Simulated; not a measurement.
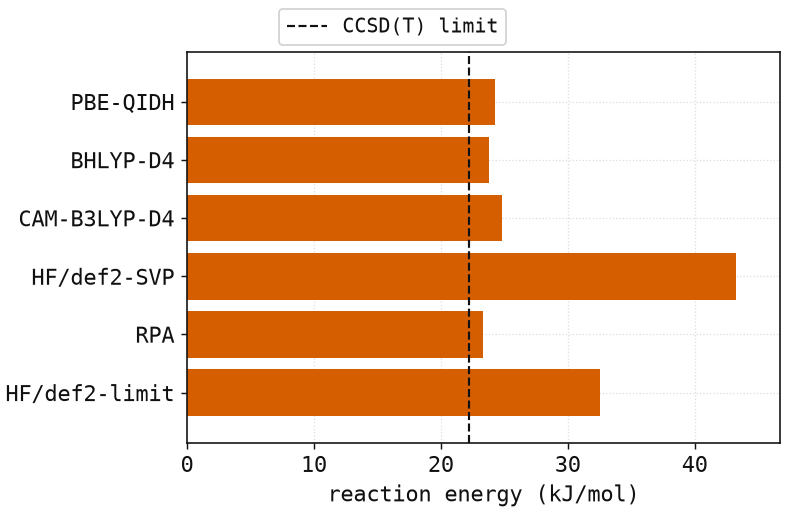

Electronic reaction energy of C₃H₇Cl (CC(C)Cl) + HBr (Br) → C₂H₄BrCl (CC(Cl)Br) + CH₄ (C) (SMILES in brackets) at several levels (functionals in def2-TZVPP unless a basis is named), isolated molecules at PBE0-D4 triple-zeta geometries, minima by their frequencies, no zero-point or thermal terms. The line is frozen-core CCSD(T) at the basis limit (MP2 extrapolated from triple and quadruple zeta, plus CCSD(T) less MP2 in a smaller set). PBE-QIDH and RPA hold a correlation term that converges slowly with the basis, so part of the distance to the limit is basis error. No dispersion term is added to PBE-QIDH. The distance of HF/def2-SVP to the limit includes basis error.

**What range do the values span, the line included?**

From 22.2 kJ/mol (CCSD(T) limit) to 43.2 kJ/mol (HF/def2-SVP).

**What do zero-point energy and temperature add?**

Zero-point change 2.3 kJ/mol; at 298.15 K and 1 bar the CCSD(T) limit plus thermal terms gives an enthalpy of reaction of 25.1 and a free energy of 25.2 kJ/mol (harmonic PBE0-D4 modes, ideal gas).

Known limits of this run: no scalar relativity up to krypton; outer-core shells are correlated without core-valence functions, which makes the correlated values less sure.
